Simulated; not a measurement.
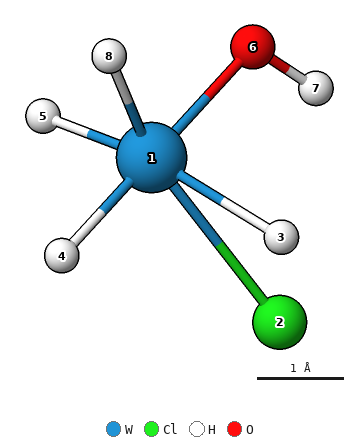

**Figure 1.** The input geometry (ball-and-stick view, seen at a tilt; atoms are numbered from 1 in the order of the input). Sticks mark near contacts. Bond lengths as drawn: Cl–W 2.59 Å, H–O 1.01 Å, H–W 1.72 to 1.92 Å and O–W 1.94 Å.

WH5ClO: geometry relaxation (part 1 of 2)

System: WH5ClO.
Method: RKS B3LYP/def2-SVP.

The input holds or restrains some coordinates. It belongs to a series of runs on one base structure; here: pulled along the bonds that form and break, towards end A. Figures and captions count atoms from 1; the log counts them from 0 in places.

**What the program printed**
```
The last accepted step is kept in [file] (removed where the run ends without a failure and the disk answers)
Engine: dft, aarch64-unknown-linux-gnu
Functional definition: B3LYP
  parameter a0 = 0.2
  parameter ax = 0.72
  parameter ac = 0.81
  exchange = (1 - a0 - ax)*slater_x + ax*b88_x + a0*exact_x
  correlation = (1 - ac)*vwn_rpa_c + ac*lyp_c
944 factors; integrals over basis functions are off by at most 3.3e-4 eV
mean field evaluation 1: about -16460.0019 eV, gradient 5.8e1 eV
mean field evaluation 2: about -16296.9637 eV, gradient 2.4e2 eV
mean field evaluation 4: about -16465.1758 eV, gradient 2.7e1 eV
mean field evaluation 8: about -16467.4000 eV, gradient 2.5e0 eV
mean field evaluation 16: about -16467.4686 eV, gradient 2.2e-2 eV
mean field evaluation 32: about -16467.4686 eV, gradient 3.9e-5 eV
mean field -16467.46862681 eV, -605.1683099842 hartree, gradient 1.3e-5 eV, S^2 0.000000; 5 other end points of the search recorded, 0 dependent functions left out
the calculation of the forces begins
reference -16467.46892754 eV, -605.1683210359 hartree; 22, 22 occupied and 67, 67 virtual orbitals, 944 factors
relax step   1: F+E_penalty+E_count = -16467.46862681 eV  Δ(F+E_penalty+E_count) = +0.000e0 eV  max|allowed force component| = 3.911e0 eV/Å  E_restraint = 8.61069463 eV  max|allowed force component, restraints' pulls added| = 2.275e1 eV/Å  Δτ_max = 0.0000 Å  (177 SCF iters, accepted)
  distance Cl 1 - H 2 = 1.8671 Å
  distance W 0 - Cl 1 = 2.5900 Å
  distance W 0 - H 2 = 1.9199 Å
these checks for a lower state are left out or cut short: starts, cluster_reference, orbital_swaps, neighbouring_geometries, increment
944 factors; integrals over basis functions are off by at most 4.6e-4 eV
mean field evaluation 64: about -16468.4420 eV, gradient 3.9e-2 eV
mean field -16468.44200974 eV, -605.2040811471 hartree, gradient 1.6e-5 eV, S^2 0.000000; 1 other end points of the search recorded, 0 dependent functions left out
[... from here on the field's lines of each further geometry are left out, up to the last ...]
relax step   2: F+E_penalty+E_count = -16468.44200974 eV  Δ(F+E_penalty+E_count) = -9.734e-1 eV  max|allowed force component| = 4.469e0 eV/Å  E_restraint = 3.02117189 eV  max|allowed force component, restraints' pulls added| = 1.415e1 eV/Å  Δτ_max = 0.1915 Å  (78 SCF iters, accepted)
relax step   3: F+E_penalty+E_count = -16469.68036795 eV  Δ(F+E_penalty+E_count) = -1.238e0 eV  max|allowed force component| = 3.832e0 eV/Å  E_restraint = 0.35599953 eV  max|allowed force component, restraints' pulls added| = 5.379e0 eV/Å  Δτ_max = 0.1948 Å  (47 SCF iters, accepted)
relax step   4: F+E_penalty+E_count = -16471.01987580 eV  Δ(F+E_penalty+E_count) = -1.340e0 eV  max|allowed force component| = 1.819e0 eV/Å  E_restraint = 0.10132421 eV  max|allowed force component, restraints' pulls added| = 2.750e0 eV/Å  Δτ_max = 0.1948 Å  (41 SCF iters, accepted)
relax step   5: F+E_penalty+E_count = -16471.74291948 eV  Δ(F+E_penalty+E_count) = -7.230e-1 eV  max|allowed force component| = 1.299e0 eV/Å  E_restraint = 0.04921190 eV  max|allowed force component, restraints' pulls added| = 9.954e-1 eV/Å  Δτ_max = 0.1903 Å  (40 SCF iters, accepted)
relax step   6: F+E_penalty+E_count = -16472.04574251 eV  Δ(F+E_penalty+E_count) = -3.028e-1 eV  max|allowed force component| = 1.972e0 eV/Å  E_restraint = 0.03251213 eV  max|allowed force component, restraints' pulls added| = 1.972e0 eV/Å  Δτ_max = 0.1987 Å  (40 SCF iters, accepted)
relax step   7: F+E_penalty+E_count = -16472.17154204 eV  Δ(F+E_penalty+E_count) = -1.258e-1 eV  max|allowed force component| = 1.103e0 eV/Å  E_restraint = 0.01487956 eV  max|allowed force component, restraints' pulls added| = 1.103e0 eV/Å  Δτ_max = 0.1284 Å  (34 SCF iters, accepted)
relax step   8: F+E_penalty+E_count = -16472.24556242 eV  Δ(F+E_penalty+E_count) = -7.402e-2 eV  max|allowed force component| = 1.137e0 eV/Å  E_restraint = 0.01402291 eV  max|allowed force component, restraints' pulls added| = 5.328e-1 eV/Å  Δτ_max = 0.1412 Å  (34 SCF iters, accepted)
relax step   9: F+E_penalty+E_count = -16472.28050048 eV  Δ(F+E_penalty+E_count) = -3.494e-2 eV  max|allowed force component| = 1.006e0 eV/Å  E_restraint = 0.01645907 eV  max|allowed force component, restraints' pulls added| = 2.437e-1 eV/Å  Δτ_max = 0.0982 Å  (34 SCF iters, accepted)
relax step  10: F+E_penalty+E_count = -16472.35910110 eV  Δ(F+E_penalty+E_count) = -7.860e-2 eV  max|allowed force component| = 7.305e-1 eV/Å  E_restraint = 0.02434473 eV  max|allowed force component, restraints' pulls added| = 6.721e-1 eV/Å  Δτ_max = 0.2000 Å  (38 SCF iters, accepted)
relax step  11: F+E_penalty+E_count = -16472.42771801 eV  Δ(F+E_penalty+E_count) = -6.862e-2 eV  max|allowed force component| = 1.052e0 eV/Å  E_restraint = 0.01274546 eV  max|allowed force component, restraints' pulls added| = 7.901e-1 eV/Å  Δτ_max = 0.1463 Å  (34 SCF iters, accepted)
relax step  12: F+E_penalty+E_count = -16472.61501156 eV  Δ(F+E_penalty+E_count) = -1.873e-1 eV  max|allowed force component| = 1.210e0 eV/Å  E_restraint = 0.01417577 eV  max|allowed force component, restraints' pulls added| = 9.111e-1 eV/Å  Δτ_max = 0.1951 Å  (34 SCF iters, accepted)
relax step  13: F+E_penalty+E_count = -16472.75975663 eV  Δ(F+E_penalty+E_count) = -1.447e-1 eV  max|allowed force component| = 8.128e-1 eV/Å  E_restraint = 0.01331620 eV  max|allowed force component, restraints' pulls added| = 5.764e-1 eV/Å  Δτ_max = 0.1904 Å  (34 SCF iters, accepted)
relax step  14: F+E_penalty+E_count = -16472.81599410 eV  Δ(F+E_penalty+E_count) = -5.624e-2 eV  max|allowed force component| = 9.582e-1 eV/Å  E_restraint = 0.01493763 eV  max|allowed force component, restraints' pulls added| = 3.731e-1 eV/Å  Δτ_max = 0.1965 Å  (38 SCF iters, accepted)
relax step  15: F+E_penalty+E_count = -16472.82976174 eV  Δ(F+E_penalty+E_count) = -1.377e-2 eV  max|allowed force component| = 7.558e-1 eV/Å  E_restraint = 0.01654520 eV  max|allowed force component, restraints' pulls added| = 2.427e-1 eV/Å  Δτ_max = 0.0928 Å  (34 SCF iters, accepted)
the calculation of the forces begins
reference -16472.83405424 eV, -605.3654858054 hartree; 22, 22 occupied and 67, 67 virtual orbitals, 944 factors
relax step  16: F+E_penalty+E_count = -16472.83375965 eV  Δ(F+E_penalty+E_count) = -3.998e-3 eV  max|allowed force component| = 6.120e-1 eV/Å  E_restraint = 0.01748943 eV  max|allowed force component, restraints' pulls added| = 1.467e-1 eV/Å  Δτ_max = 0.0335 Å  (34 SCF iters, accepted)
  distance Cl 1 - H 2 = 2.5748 Å
  distance W 0 - Cl 1 = 2.3601 Å
  distance W 0 - H 2 = 1.7042 Å
944 factors; integrals over basis functions are off by at most 6.5e-4 eV
mean field evaluation 192: about -16472.8338 eV, gradient 1.7e-3 eV
```

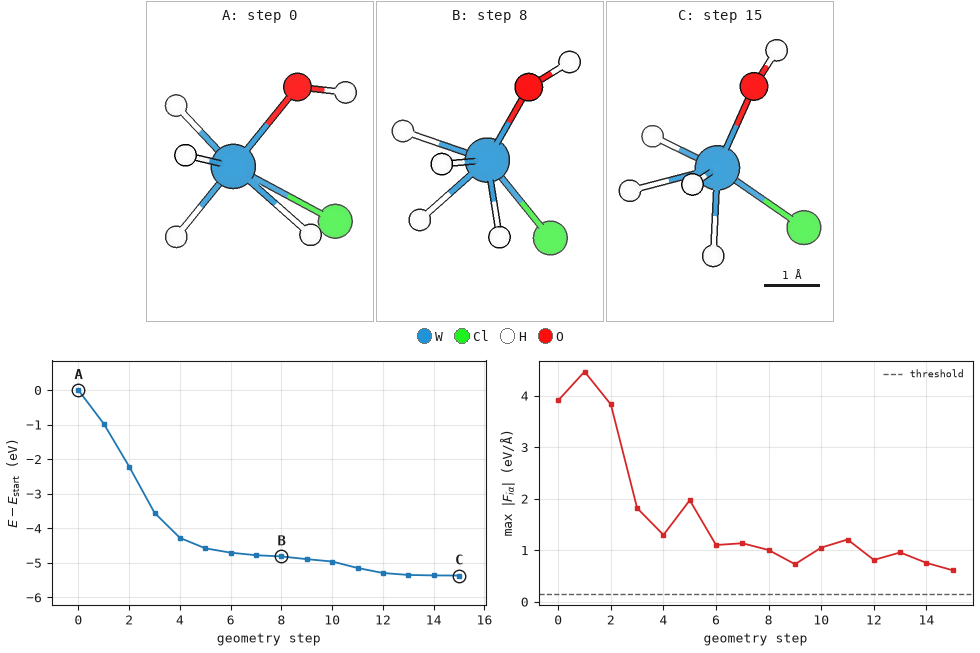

**Figure 2.** Frames of the restrained relaxation (ball-and-stick view, seen at a tilt) above the curves, on which the letters mark them (the first geometry is step 0 here and step 1 in the log).

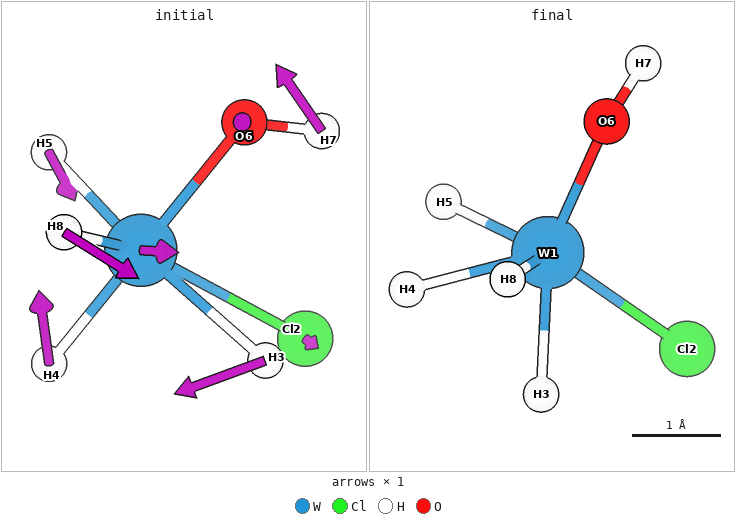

**Figure 3.** Before (left) and after (right) the restrained relaxation, at one scale (ball-and-stick view, seen at a tilt). The pink arrows give the displacements, at true length. The atom that moves furthest after the best rigid fit is H3 (1.12 Å). Largest moves by element: H 1.12 Å, W 0.49 Å, O 0.25 Å, Cl 0.22 Å. Distances before and after: W1–Cl2 2.590 → 2.360 Å, W1–H3 1.920 → 1.704 Å, W1–H8 1.720 → 1.667 Å, W1–O6 1.940 → 1.898 Å. Among the angles that change: H4–W1–O6 180.0° → 115.9°, H3–W1–H8 108.4° → 61.2°, H3–W1–H5 161.6° → 119.3°. The energy falls by 5.365 eV in 15 geometry steps. Largest force component: 3.9 eV/Å at the start, 0.61 eV/Å at the end. (Atoms are counted from 1 in the order of the input.)

```
mean field -16472.83375965 eV, -605.3654749794 hartree, gradient 1.6e-5 eV, S^2 0.000000; 1 other end points of the search recorded, 0 dependent functions left out
the calculation of the forces begins
reference -16472.83405424 eV, -605.3654858054 hartree; 22, 22 occupied and 67, 67 virtual orbitals, 944 factors
Total energy: -16472.83405424 eV, -605.3654858054 hartree
Atom 0 at     0.175478    -0.185394     0.404869 Å, force     0.595752     0.497938     0.587779 eV/Å
Atom 1 at     1.084121     0.181572     2.551944 Å, force    -0.352905    -0.198001    -0.611971 eV/Å
Atom 2 at     1.417254     0.945326     0.115718 Å, force    -0.319211    -0.221965    -0.090660 eV/Å
Atom 3 at    -0.338722     0.944041    -0.741265 Å, force     0.045666    -0.024390     0.024796 eV/Å
Atom 4 at    -1.437671     0.355350     0.501973 Å, force     0.049507    -0.038396     0.031775 eV/Å
Atom 5 at     0.132269    -2.002116    -0.143966 Å, force    -0.001674    -0.027600     0.049258 eV/Å
Atom 6 at    -0.342792    -2.570426     0.494873 Å, force    -0.004501     0.022182    -0.027541 eV/Å
Atom 7 at     0.912963    -0.165453    -1.090545 Å, force    -0.012633    -0.009767     0.036563 eV/Å
Dipole moment:    -0.287745    -0.354616     0.134590 e Å
```

**Trajectory as extended XYZ (Å, eV, eV/Å), 16 frames, from step=1 to step=16**
```
8
Properties=species:S:1:pos:R:3:forces:R:3 step=1 energy=-16467.46863
W     0.0000    0.0000    0.0000   -1.3611  -3.9106   3.5747
Cl    1.1194    0.0000    2.3356   -0.5547  -0.0935  -2.0269
H     1.8219    0.0000    0.6057    1.6582   1.1603  -1.3176
H     0.0000    1.7200    0.0000   -0.0184   0.8049   0.5863
H    -1.7200    0.0000    0.0000   -0.7487   1.3505  -1.8132
O     0.0000   -1.9400    0.0000    0.9350   0.7881   2.1461
H     0.3816   -2.2771    0.8723   -0.6395  -0.1986  -1.4476
H     0.0000    0.0000   -1.7200    0.7292   0.0988   0.2983
8
Properties=species:S:1:pos:R:3:forces:R:3 step=2 energy=-16468.44201
W     0.0387   -0.0359    0.0977   -0.3052  -2.2811   4.4689
Cl    1.0275   -0.0016    2.4121   -0.8681   0.0867  -1.9115
H     1.8638    0.0169    0.4196    0.6613   1.0524  -2.1417
H     0.0004    1.7266    0.0101   -0.1959   0.1006  -0.1246
H    -1.7256    0.0194   -0.0256   -0.0629   1.1349  -1.4718
O     0.0080   -1.9364    0.0186    0.2117   0.0856   0.6380
H     0.3788   -2.2872    0.8662   -0.2649  -0.3308  -0.6679
H     0.0113    0.0011   -1.7052    0.8241   0.1517   1.2106
```

Time and hardware: the B3LYP/def2-SVP relaxation behind this (8 atoms in its input) needed 1.7 min of wall time on one thread of Arm Neoverse V1, with a peak memory of 0.18 GiB. Launch command: `dft run input.yaml --threads 1 --pin off --max-ram 2048MiB --backend cpu --events-out ev --progress --plain --runs-dir out`. The host was shared, so the time is rough. The program was a development build.
